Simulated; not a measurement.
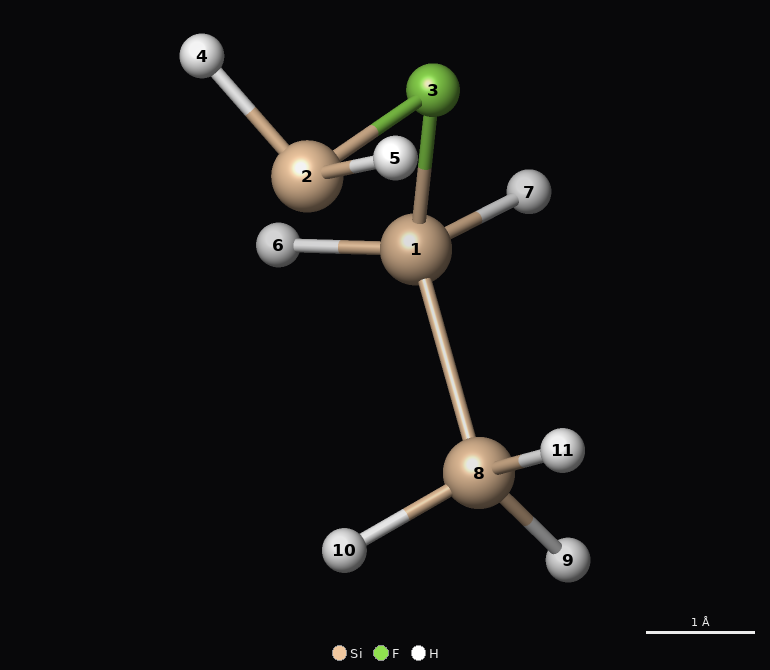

Orthographic view with a scale bar. The computed structure is the end point of a PBE0-D4/def2-TZVP saddle-point search.

Reconstruct the coordinates (Å) as seen: x to the right, y up, z towards the viewer, origin at the mean of the atomic positions.

```xyz
11
FH7Si3
Si   0.05   0.39  -1.04
Si  -0.96   1.07   1.20
F    0.21   1.88  -0.02
H   -1.95   2.20   1.34
H   -0.14   1.24   2.44
H   -1.23   0.43  -1.78
H    1.11   0.93  -1.95
Si   0.64  -1.70  -0.20
H    1.47  -2.51  -1.14
H   -0.62  -2.42   0.11
H    1.42  -1.49   1.04
```

Timing: a run of the calculation behind this (11 atoms in its input) took 22 s (wall time) on 4 threads of Arm Neoverse V2. The host was shared, and the program was a development build.
